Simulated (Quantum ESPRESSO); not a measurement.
## Single-point calculation, with input and output: TaN (part 1 of 3)

- system: TaN (F-43m, 2 atoms in the cell)
- method: Kohn-Sham DFT of a periodic cell, PBEsol, DFT+U, GBRV 1.5 PBEsol, spin-polarised (Quantum ESPRESSO 7.5)

The structure was built on a prototype by a generator; it need not be a known phase.

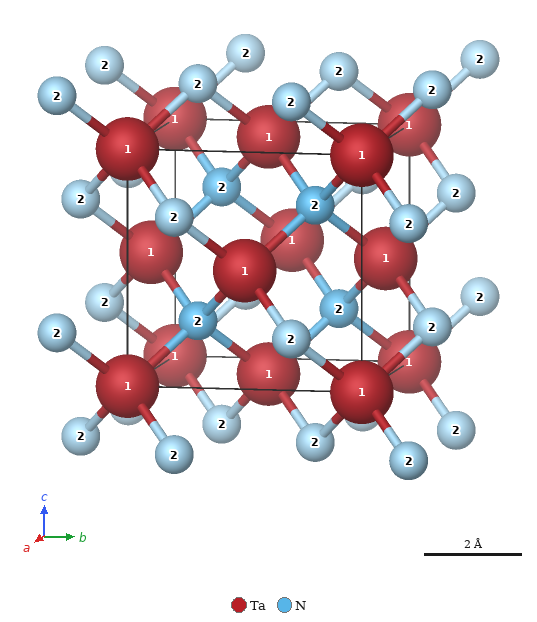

The input geometry (ball-and-stick view of the cell 4 times as large as that of the calculation, set on its symmetry axes, seen slightly off an axis; neighbours outside the cell are drawn fainter; atoms are numbered from 1 in the order of the input). Near neighbours in the crystal (not all of them lie inside the picture): Ta has 4 N at 2.16 Å; N has 4 Ta at 2.16 Å.

**The input**
```
&CONTROL
  calculation = 'scf'
  prefix = 'pwscf'
  outdir = './tmp'
  pseudo_dir = './pseudo'
  tprnfor = .true.
  disk_io = 'low'
/
&SYSTEM
  ibrav = 0
  nat = 2
  ntyp = 2
  ecutwfc = 58
  ecutrho = 468
  nbnd = 18
  occupations = 'smearing'
  smearing = 'gaussian'
  degauss = 0.00367493
  nspin = 2
  starting_magnetization(1) = 0.1538
  starting_magnetization(2) = 0
  nosym = .true.
/
&ELECTRONS
  conv_thr = 5d-07
  electron_maxstep = 100
  mixing_beta = 0.3
  mixing_ndim = 12
  startingpot = 'file'
  mixing_fixed_ns = 12
/
ATOMIC_SPECIES
Ta   180.9479 ta_pbesol_v1.uspp.F.UPF
N     14.0070 n_pbesol_v1.2.uspp.F.UPF
CELL_PARAMETERS angstrom
   0.0000000000    2.4911437700    2.4911437700
   2.4911437700    0.0000000000    2.4911437700
   2.4911437700    2.4911437700    0.0000000000
ATOMIC_POSITIONS crystal
Ta     0.0000000000    0.0000000000    0.0000000000
N      0.2500000000    0.2500000000    0.2500000000
K_POINTS automatic
4 4 4 0 0 0
HUBBARD {ortho-atomic}
U Ta-5d 7.0
J0 Ta-5d 0.8
```

**File pp_density.in**
```
&INPUTPP
  prefix = 'pwscf'
  outdir = './tmp'
  filplot = 'density.dat'
  plot_num = 0
/
&PLOT
  nfile = 1
  filepp(1) = 'density.dat'
  iflag = 3
  output_format = 6
  fileout = 'density.cube'
/
```

**File pp_potential.in**
```
&INPUTPP
  prefix = 'pwscf'
  outdir = './tmp'
  filplot = 'potential.dat'
  plot_num = 11
/
&PLOT
  nfile = 1
  filepp(1) = 'potential.dat'
  iflag = 3
  output_format = 6
  fileout = 'potential.cube'
/
```

**File pp_spin.in**
```
&INPUTPP
  prefix = 'pwscf'
  outdir = './tmp'
  filplot = 'spin.dat'
  plot_num = 6
/
&PLOT
  nfile = 1
  filepp(1) = 'spin.dat'
  iflag = 3
  output_format = 6
  fileout = 'spin.cube'
/
```

**File start.in**
```
&CONTROL
  calculation = 'scf'
  prefix = 'pwscf'
  outdir = './tmp'
  pseudo_dir = './pseudo'
  disk_io = 'nowf'
/
&SYSTEM
  ibrav = 0
  nat = 2
  ntyp = 2
  ecutwfc = 58
  ecutrho = 468
  nbnd = 18
  occupations = 'smearing'
  smearing = 'gaussian'
  degauss = 0.00367493
  nspin = 2
  starting_magnetization(1) = 0.1538
  starting_magnetization(2) = 0
  nosym = .true.
/
&ELECTRONS
  conv_thr = 5d-07
  electron_maxstep = 1
  mixing_beta = 0.3
  mixing_ndim = 12
  scf_must_converge = .false.
/
ATOMIC_SPECIES
Ta   180.9479 ta_pbesol_v1.uspp.F.UPF
N     14.0070 n_pbesol_v1.2.uspp.F.UPF
CELL_PARAMETERS angstrom
   0.0000000000    2.4911437700    2.4911437700
   2.4911437700    0.0000000000    2.4911437700
   2.4911437700    2.4911437700    0.0000000000
ATOMIC_POSITIONS crystal
Ta     0.0000000000    0.0000000000    0.0000000000
N      0.2500000000    0.2500000000    0.2500000000
K_POINTS automatic
4 4 4 0 0 0
HUBBARD {ortho-atomic}
U Ta-5d 7.0
J0 Ta-5d 0.8
```

Run as:
```bash
OMP_NUM_THREADS=1 pw.x -in start.in > start.out
cp occup.txt tmp/pwscf.save/occup.txt
OMP_NUM_THREADS=1 pw.x -in pw.in > pw.out
OMP_NUM_THREADS=1 pp.x -in pp_density.in > pp_density.out
OMP_NUM_THREADS=1 pp.x -in pp_potential.in > pp_potential.out
OMP_NUM_THREADS=1 pp.x -in pp_spin.in > pp_spin.out
```

**Output**
```
This program is part of the open-source Quantum ESPRESSO suite
     for quantum simulation of materials; please cite
         "P. Giannozzi et al., J. Phys.:Condens. Matter 21 395502 (2009);
         "P. Giannozzi et al., J. Phys.:Condens. Matter 29 465901 (2017);
         "P. Giannozzi et al., J. Chem. Phys. 152 154105 (2020);
          URL
     in publications or presentations arising from this work. More details at

     G-vector sticks info
     --------------------
     sticks:   dense  smooth     PW     G-vecs:    dense   smooth      PW
     Sum        1417     703    211                35629    12387    2109

     Using Slab Decomposition

     bravais-lattice index     =            0
     lattice parameter (alat)  =       6.6575  a.u.
     unit-cell volume          =     208.6522 (a.u.)^3
     number of atoms/cell      =            2
     number of atomic types    =            2
     number of electrons       =        18.00
     number of Kohn-Sham states=           18
     kinetic-energy cutoff     =      58.0000  Ry
     charge density cutoff     =     468.0000  Ry
     scf convergence threshold =      5.0E-07
     mixing beta               =       0.3000
     number of iterations used =           12  plain     mixing
     Exchange-correlation= SLA  PW   PSX  PSC
                           (   1   4  10   8   0   0   0)
     Hubbard projectors: ortho-atomic
     Hubbard parameters of DFT+U (Dudarev formulation) in eV:
     U(Ta-5d) =  7.0000
     J0(Ta-5d) =  0.8000

     Internal variables: lda_plus_u =T, lda_plus_u_kind = 0

     Internal variables: orbital_resolved =F, hub_pot_fix =F, apply_U = F

     celldm(1)=   6.657523  celldm(2)=   0.000000  celldm(3)=   0.000000
     celldm(4)=   0.000000  celldm(5)=   0.000000  celldm(6)=   0.000000

     crystal axes: (cart. coord. in units of alat)
               a(1) = (   0.000000   0.707107   0.707107 )
               a(2) = (   0.707107   0.000000   0.707107 )
               a(3) = (   0.707107   0.707107   0.000000 )

     reciprocal axes: (cart. coord. in units 2 pi/alat)
               b(1) = ( -0.707107  0.707107  0.707107 )
               b(2) = (  0.707107 -0.707107  0.707107 )
               b(3) = (  0.707107  0.707107 -0.707107 )

     PseudoPot. # 1 for Ta read from file:
     ta_pbesol_v1.uspp.F.UPF
     Pseudo is Ultrasoft + core correction, Zval = 13.0
     Generated by new atomic code, or converted to UPF format
     Using radial grid of  921 points,  7 beta functions with:
                l(1) =   0
                l(2) =   0
                l(3) =   1
                l(4) =   1
                l(5) =   2
                l(6) =   2
                l(7) =   3
     Q(r) pseudized with  6 coefficients,  rinner =    1.300   1.300   1.300
                                                       1.300   1.300   1.300
                                                       1.300

     PseudoPot. # 2 for N  read from file:
     n_pbesol_v1.2.uspp.F.UPF
     Pseudo is Ultrasoft + core correction, Zval =  5.0
     Generated by new atomic code, or converted to UPF format
     Using radial grid of  729 points,  4 beta functions with:
                l(1) =   0
                l(2) =   0
                l(3) =   1
                l(4) =   1
     Q(r) pseudized with  8 coefficients,  rinner =    0.900   0.900   0.900

     atomic species   valence    mass     pseudopotential
     Ta               13.00   180.94790     Ta( 1.00)
     N                 5.00    14.00700     N ( 1.00)

     Starting magnetic structure
     atomic species   magnetization
     Ta              0.154
     N               0.000

     No symmetry found

   Cartesian axes

     site n.     atom                  positions (alat units)
         1        Ta     tau(   1) = (   0.0000000   0.0000000   0.0000000  )
         2        N      tau(   2) = (   0.3535534   0.3535534   0.3535534  )

     number of k points=    36  Gaussian smearing, width (Ry)=  0.0037
                       cart. coord. in units 2pi/alat
        k(    1) = (   0.0000000   0.0000000   0.0000000), wk =   0.0156250
        k(    2) = (   0.1767767   0.1767767  -0.1767767), wk =   0.0312500
        k(    3) = (  -0.3535534  -0.3535534   0.3535534), wk =   0.0156250
        k(    4) = (   0.1767767  -0.1767767   0.1767767), wk =   0.0312500
        k(    5) = (   0.3535534   0.0000000   0.0000000), wk =   0.0312500
        k(    6) = (  -0.1767767  -0.5303301   0.5303301), wk =   0.0312500
        k(    7) = (   0.0000000  -0.3535534   0.3535534), wk =   0.0312500
        k(    8) = (  -0.3535534   0.3535534  -0.3535534), wk =   0.0156250
        k(    9) = (  -0.1767767   0.5303301  -0.5303301), wk =   0.0312500
        k(   10) = (  -0.7071068   0.0000000   0.0000000), wk =   0.0156250
        k(   11) = (  -0.1767767   0.1767767   0.1767767), wk =   0.0312500
        k(   12) = (   0.0000000   0.3535534   0.0000000), wk =   0.0312500
        k(   13) = (  -0.5303301  -0.1767767   0.5303301), wk =   0.0312500
        k(   14) = (  -0.3535534   0.0000000   0.3535534), wk =   0.0312500
        k(   15) = (   0.0000000   0.0000000   0.3535534), wk =   0.0312500
        k(   16) = (   0.1767767   0.1767767   0.1767767), wk =   0.0312500
        k(   17) = (  -0.3535534  -0.3535534   0.7071068), wk =   0.0312500
        k(   18) = (  -0.1767767  -0.1767767   0.5303301), wk =   0.0312500
        k(   19) = (  -0.5303301   0.5303301  -0.1767767), wk =   0.0312500
        k(   20) = (  -0.3535534   0.7071068  -0.3535534), wk =   0.0312500
        k(   21) = (  -0.8838835   0.1767767   0.1767767), wk =   0.0312500
        k(   22) = (  -0.7071068   0.3535534   0.0000000), wk =   0.0312500
        k(   23) = (  -0.3535534   0.3535534   0.0000000), wk =   0.0312500
        k(   24) = (  -0.1767767   0.5303301  -0.1767767), wk =   0.0312500
        k(   25) = (  -0.7071068   0.0000000   0.3535534), wk =   0.0312500
        k(   26) = (  -0.5303301   0.1767767   0.1767767), wk =   0.0312500
        k(   27) = (   0.3535534  -0.3535534  -0.3535534), wk =   0.0156250
        k(   28) = (   0.5303301  -0.1767767  -0.5303301), wk =   0.0312500
        k(   29) = (   0.0000000  -0.7071068   0.0000000), wk =   0.0156250
        k(   30) = (   0.5303301  -0.5303301  -0.1767767), wk =   0.0312500
        k(   31) = (   0.7071068  -0.3535534  -0.3535534), wk =   0.0312500
        k(   32) = (   0.1767767  -0.8838835   0.1767767), wk =   0.0312500
        k(   33) = (   0.3535534  -0.7071068   0.0000000), wk =   0.0312500
        k(   34) = (   0.0000000   0.0000000  -0.7071068), wk =   0.0156250
        k(   35) = (   0.1767767   0.1767767  -0.8838835), wk =   0.0312500
        k(   36) = (  -0.3535534  -0.3535534  -0.3535534), wk =   0.0156250

     Dense  grid:    35629 G-vectors     FFT dimensions: (  45,  45,  45)

     Smooth grid:    12387 G-vectors     FFT dimensions: (  36,  36,  36)

     Generating pointlists ...
     new r_m :   0.2526 (alat units)  1.6817 (a.u.) for type    1
     new r_m :   0.2526 (alat units)  1.6817 (a.u.) for type    2

     The initial density is read from file :
     ./tmp/pwscf.save/charge-density

     negative rho (up, down):  5.020E-02 4.899E-02
     Number of Hubbard iterations with fixed ns = 12

     STARTING HUBBARD OCCUPATIONS:

     =================== HUBBARD OCCUPATIONS ===================
     ------------------------ ATOM    1 ------------------------
     Tr[ns(  1)] (up, down, total) =   1.00000  1.00000  2.00000
     Atomic magnetic moment for atom   1 =   0.00000
     SPIN  1
     eigenvalues:
       0.000  0.000  0.000  0.000  1.000
     eigenvectors (columns):
       1.000  0.000  0.000  0.000  0.000
       0.000  0.000  0.000  0.000  1.000
       0.000  1.000  0.000  0.000  0.000
       0.000  0.000  1.000  0.000  0.000
       0.000  0.000  0.000  1.000  0.000
     occupation matrix ns (before diag.):
       0.000  0.000  0.000  0.000  0.000
       0.000  1.000  0.000  0.000  0.000
       0.000  0.000  0.000  0.000  0.000
       0.000  0.000  0.000  0.000  0.000
       0.000  0.000  0.000  0.000  0.000
     SPIN  2
     eigenvalues:
       0.000  0.000  0.000  0.000  1.000
     eigenvectors (columns):
       1.000  0.000  0.000  0.000  0.000
       0.000  0.000  0.000  0.000  1.000
       0.000  1.000  0.000  0.000  0.000
       0.000  0.000  1.000  0.000  0.000
       0.000  0.000  0.000  1.000  0.000
     occupation matrix ns (before diag.):
       0.000  0.000  0.000  0.000  0.000
       0.000  1.000  0.000  0.000  0.000
       0.000  0.000  0.000  0.000  0.000
       0.000  0.000  0.000  0.000  0.000
       0.000  0.000  0.000  0.000  0.000

     Number of occupied Hubbard levels =    2.0000

     Atomic wfc used for Hubbard projectors are orthogonalized

     Starting wfcs are   17 randomized atomic wfcs +    1 random wfcs

     Self-consistent Calculation

     iteration #  1     ecut=    58.00 Ry     beta= 0.30
     Davidson diagonalization with overlap
     c_bands:  1 eigenvalues not converged
     c_bands:  1 eigenvalues not converged
     c_bands:  1 eigenvalues not converged
     ethr =  1.00E-05,  avg # of iterations =  9.9

     =================== HUBBARD OCCUPATIONS ===================
     ------------------------ ATOM    1 ------------------------
     Tr[ns(  1)] (up, down, total) =   3.07074  2.18759  5.25833
     Atomic magnetic moment for atom   1 =   0.88315
     SPIN  1
     eigenvalues:
       0.508  0.508  0.541  0.613  0.901
     eigenvectors (columns):
      -0.000 -0.000 -0.866  0.500 -0.000
       0.000 -0.000 -0.000  0.000  1.000
       0.520 -0.854 -0.000  0.000 -0.000
       0.000  0.000  0.500  0.866  0.000
       0.854  0.520 -0.000  0.000  0.000
     occupation matrix ns (before diag.):
       0.559 -0.000  0.000  0.031  0.000
      -0.000  0.901 -0.000  0.000  0.000
       0.000 -0.000  0.508 -0.000 -0.000
       0.031  0.000 -0.000  0.595 -0.000
       0.000  0.000 -0.000 -0.000  0.508
     SPIN  2
     eigenvalues:
       0.226  0.286  0.416  0.416  0.844
     eigenvectors (columns):
      -0.500  0.866 -0.000  0.000  0.000
       0.000 -0.000 -0.000  0.000  1.000
      -0.000 -0.000 -0.852  0.523 -0.000
      -0.866 -0.500  0.000 -0.000  0.000
       0.000 -0.000 -0.523 -0.852  0.000
     occupation matrix ns (before diag.):
       0.271  0.000  0.000 -0.026  0.000
       0.000  0.844 -0.000  0.000  0.000
       0.000 -0.000  0.416 -0.000 -0.000
      -0.026  0.000 -0.000  0.241  0.000
       0.000  0.000 -0.000  0.000  0.416

     Number of occupied Hubbard levels =    5.2583

     RESET ns to initial values (iter <= mixing_fixed_ns)

     negative rho (up, down):  5.033E-02 4.958E-02

     total energy              =    -160.03568120 Ry
     estimated scf accuracy    <       5.61323733 Ry

     total magnetization       =     1.00 Bohr mag/cell
     absolute magnetization    =     1.13 Bohr mag/cell

     iteration #  2     ecut=    58.00 Ry     beta= 0.30
     Davidson diagonalization with overlap
     ethr =  1.00E-02,  avg # of iterations =  2.0

     RESET ns to initial values (iter <= mixing_fixed_ns)

     negative rho (up, down):  5.012E-02 4.964E-02

     total energy              =    -161.21515503 Ry
     estimated scf accuracy    <       0.12748445 Ry

     total magnetization       =     0.13 Bohr mag/cell
     absolute magnetization    =     0.32 Bohr mag/cell

     iteration #  3     ecut=    58.00 Ry     beta= 0.30
     Davidson diagonalization with overlap
     ethr =  7.08E-04,  avg # of iterations =  1.2

     RESET ns to initial values (iter <= mixing_fixed_ns)

     negative rho (up, down):  4.993E-02 5.013E-02

     total energy              =    -161.23441937 Ry
     estimated scf accuracy    <       0.02356619 Ry

     total magnetization       =     0.13 Bohr mag/cell
     absolute magnetization    =     0.28 Bohr mag/cell

     iteration #  4     ecut=    58.00 Ry     beta= 0.30
     Davidson diagonalization with overlap
     ethr =  1.31E-04,  avg # of iterations =  2.4

     RESET ns to initial values (iter <= mixing_fixed_ns)

     negative rho (up, down):  5.010E-02 5.017E-02

     total energy              =    -161.23706539 Ry
     estimated scf accuracy    <       0.00453635 Ry

     total magnetization       =     0.12 Bohr mag/cell
     absolute magnetization    =     0.13 Bohr mag/cell

     iteration #  5     ecut=    58.00 Ry     beta= 0.30
     Davidson diagonalization with overlap
     ethr =  2.52E-05,  avg # of iterations =  2.2

     RESET ns to initial values (iter <= mixing_fixed_ns)

     negative rho (up, down):  5.016E-02 5.035E-02

     total energy              =    -161.23915603 Ry
     estimated scf accuracy    <       0.00111808 Ry

     total magnetization       =     0.12 Bohr mag/cell
     absolute magnetization    =     0.14 Bohr mag/cell

     iteration #  6     ecut=    58.00 Ry     beta= 0.30
     Davidson diagonalization with overlap
     ethr =  6.21E-06,  avg # of iterations =  1.6
```

Timing: the PBEsol+U single point behind this (2 atoms in its input) needed 61 s (wall time) on one thread of Arm Neoverse V1. The host was shared with other jobs.
